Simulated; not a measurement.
# A failed many-body run on NaScSe2 (I-III-VI2 or I-V-VI2 ordering, started on the rocksalt lattice) (P4/nmm)

Aim: the G0W0 gap of NaScSe2 (I-III-VI2 or I-V-VI2 ordering, started on the rocksalt lattice) (P4/nmm). The first input has a fault.

Program: an electronic-structure code. Level of theory: G0W0 on PBE, plane waves, PAW. Results are calculated unless marked as measured.

The structure was built from a prototype and need not be the compound's stable phase.

## (1) Set-up

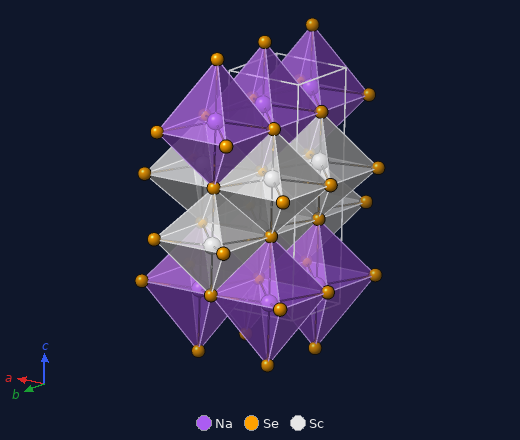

The cell as given, from a free direction (sodium purple, selenium orange, scandium white). 1×2×1 cells are drawn. Some periodic images of atoms are drawn too.

Structure file:

```cif
data_structure
_symmetry_space_group_name_H-M 'P 1'
_symmetry_Int_Tables_number 1
_cell_length_a 4.0127
_cell_length_b 4.0127
_cell_length_c 11.6996
_cell_angle_alpha 90.000
_cell_angle_beta 90.000
_cell_angle_gamma 90.000
_cell_volume 188.38
loop_
_atom_site_label
_atom_site_type_symbol
_atom_site_fract_x
_atom_site_fract_y
_atom_site_fract_z
_atom_site_occupancy
Na1 Na 0.50000 0.00000 0.88803 1
Se2 Se 0.50000 0.00000 0.15131 1
Na3 Na 0.00000 0.50000 0.11197 1
Se4 Se 0.00000 0.50000 0.39442 1
Sc5 Sc 0.50000 0.00000 0.36115 1
Se6 Se 0.50000 0.00000 0.60558 1
Sc7 Sc 0.00000 0.50000 0.63885 1
Se8 Se 0.00000 0.50000 0.84869 1
```

The structure was relaxed with PBE. The runs that relaxed it are not among those shown. The default PAW set here is soft_2. Its files were made with PBE.

## (2) First try

Input file input.yaml:

```yaml
crystal:
  lattice:
    - [4.0127046193, 0.0, 0.0]
    - [0.0, 4.0127046193, 0.0]
    - [0.0, 0.0, 11.6996061728]
  atoms:
    - { symbol: Na, position: [0.5, 0.0, 0.8880275922] }
    - { symbol: Se, position: [0.5, 0.0, 0.1513099222] }
    - { symbol: Na, position: [0.0, 0.5, 0.1119724078] }
    - { symbol: Se, position: [0.0, 0.5, 0.3944215244] }
    - { symbol: Sc, position: [0.5, 0.0, 0.3611485086] }
    - { symbol: Se, position: [0.5, 0.0, 0.6055784756] }
    - { symbol: Sc, position: [0.0, 0.5, 0.6388514914] }
    - { symbol: Se, position: [0.0, 0.5, 0.8486900778] }
kpoints:
  mp_grid: { grid: [4, 4, 2] }
hamiltonian:
  xc: pbe
scf:
  occupations: { method: fixed }
gw:
  n_empty_bands: 198
  ecut_chi: 3000
  qp_bands: [v2, c2]
  qp_kpoints: band_edges
  screening: { model: contour_deformation }
  ecutfock_ratio: 1
```

On the command line:

```bash
$ dft run input.yaml --threads 4 --pin off --max-ram 17510MiB --backend cpu --events-out ev --progress --plain --runs-dir out
```

Numbers of over 12 decimals in the logs are rounded to 6 here.

The program printed:

```text
Error: inconsistent input (gw.ecut_chi, gw.ecutfock_ratio, basis.ecutwfc): ecut_chi = 3000.000 eV exceeds the pair-density box cutoff, ecutfock_ratio times the 420.000 eV up to which the run holds plane waves, 420.000 eV; raise gw.ecutfock_ratio or lower gw.ecut_chi
```

It took 0.06 s on 4 threads of Arm Neoverse V1, shared host; peak memory 0.079 GiB.

**What went wrong?**

The input was rejected at the start.

The program's message: “Error: inconsistent input (gw.ecut_chi, gw.ecutfock_ratio, basis.ecutwfc): ecut_chi = 3000.000 eV exceeds the pair-density box cutoff, ecutfock_ratio times the 420.000 eV up to which the run holds pla …”

The fault: screening cutoff above the basis. The screening basis can't pass the cutoff that the input grants to pair densities.

## (3) A better input

G0W0 replaces the xc potential by the self-energy, built once from these orbitals. Only a window of levels is corrected, while the sums run over the empty bands that the input names.

Changes to input.yaml since step 2:

```diff
@@ -21,4 +21,4 @@
 gw:
-  n_empty_bands: 198
-  ecut_chi: 3000
+  n_empty_bands: 142
+  ecut_chi: 48
   qp_bands: [v2, c2]
@@ -26,2 +26 @@
   screening: { model: contour_deformation }
-  ecutfock_ratio: 1
```

The program printed:

```text
[...]
Crystal: 8 atoms, lattice volume = 188.385 Å³
Basis set: ecut = 420 eV, 3687 PW (Γ)
Bands: 63, of which v1, the nominal top of the filled ones, is band 52 counted from 1 (51 counted from 0)
Symmetry: 16 space group operations
[...]
k-points: 12 of 32
[...]
SCF iter   1: F=—  HF=-29132.133500 eV  |F-HF|=—  |Δ(HF+E_count)|=         —  Δρ=2.62e-3  dr2=3.44e-2  ethr=1.77e-3  ⟨swp⟩=4.3  Hψ=2411  notcnv=0  defer=77
[...]
SCF iter   7: F=-29132.128579 eV  HF=-29132.128579 eV  |F-HF|=2.63e-8  |Δ(HF+E_count)|=   4.38e-7  Δρ=5.69e-6  dr2=7.73e-8  ethr=9.62e-11  ⟨swp⟩=9.2  Hψ=2915  notcnv=0
SCF 1 converged in 7 iterations: F = -29132.128579 eV  dr2 = 7.73e-8
[...]
NSCF: frozen V_eff on 12 k-points
G₀W₀ screening: q 1/12
[... further progress lines ...]
SCF converged after 7 iterations
Free energy (F): -29132.128579 eV
[...]
1    52      6.6393   -16.7357     1.9770   -14.5708  0.6952     6.4429     6.4514  root
     1    53      6.9975    -7.8856    -5.0118   -13.9066  0.6986     7.9545     8.0068  root
     1    54      7.4618    -8.3151    -5.5225   -14.9765  0.6843     8.5608     8.6007  root
[...]
7    51      6.0414   -16.7847     2.5497   -13.9362  0.6917     5.7127     5.7426  root ?
[...]
9    51      5.9604   -16.9500     2.4942   -14.1659  0.6947     5.6440     5.6705  root ?
     9    52      5.9604   -16.9500     2.4942   -14.1659  0.6947     5.6440     5.6705  root ?
     9    53      8.6333    -9.8652    -5.2934   -16.3946  0.6720     9.8372     9.8693  root
     9    54      8.6333    -9.8652    -5.2934   -16.3946  0.6720     9.8372     9.8693  root
    10    51      5.7163   -17.6067     2.6267   -14.6787  0.7006     5.3844     5.4150  root ?
    10    52      5.7163   -17.6067     2.6267   -14.6787  0.7006     5.3844     5.4150  root ?
    10    53      8.4436    -9.1503    -4.7442   -14.9799  0.6868     9.4831     9.5290  root
    10    54      8.4436    -9.1503    -4.7442   -14.9799  0.6868     9.4831     9.5290  root
[key lines of the parts left out:]
Fermi energy:    6.786617 eV
```

Wall time 60 s (4 threads); peak memory 0.91 GiB; 3.7 min of CPU time.

This step gave:

| Property | Result |
| --- | --- |
| bands summed | 194 |
| RPA ε∞ on this mesh (eigenvalues) | 6.432, 9.921, 9.921 |
| plane waves in the screening matrix | 153 |
| q-points in the mesh | 32 |
| G0W0 gap on the mesh | 1.380 eV |
| k of the valence top | 0, 0, 0 |
| k of the conduction bottom | 0, 0, 0 |
| starting gap on the mesh | 0.2104 eV |
| Z at the valence top | 0.6994 |
| Z at the conduction bottom | 0.6986 |
| least direct G0W0 gap on the computed points | 1.380 eV |

The gap on the mesh goes from 0.21 eV to 1.38 eV, a correction of +1.17 eV. Between the two edge states, bare exchange in place of the xc potential would open the gap by 8.12 eV, and correlation takes back 6.95 eV.

## (4) Outcome

```
first try  : refused after 0.06 s
better run : G0W0 gap on the mesh 1.38 eV (4×4×2 mesh, 142 empty bands, screening to 48 eV)
```

In words: The second run differs in: empty bands, screening cutoff (eV) and ecutfock ratio. Bands and cutoff are finite, so the gap is not at the basis limit. The miss can reach some tenths of an eV and take either sign; the mesh is an error of its own. The 4×4×2 mesh is coarse for this cell (its supercell is 16 Å along the shortest edge). The RPA ε∞ on it, from the PBE start, is 6.43 and 9.92; such meshes misread the long-range screening, most where the gap is narrow. The many-body steps are scalar-relativistic: spin-orbit coupling is not in them.

[Paths, hosts, dates, memory and timing lines, banners, echoed tables and standing remarks are left out of the program output.]

[Logs are printed without paths, hosts, clocks, repeated set-up lines and the standing remarks that a program may print on its own settings, such as how far it seeks lower states.]

[Runs of the session that timed out or met a known fault of the program may be left out.]

[Cells called generated may have been cut or substituted from an entry of the Crystallography Open Database or the Materials Project.]

[Hosts, paths, dates, database ids (printed as entryN), source tags and the programs' standing remarks are cut or masked in the printed files.]
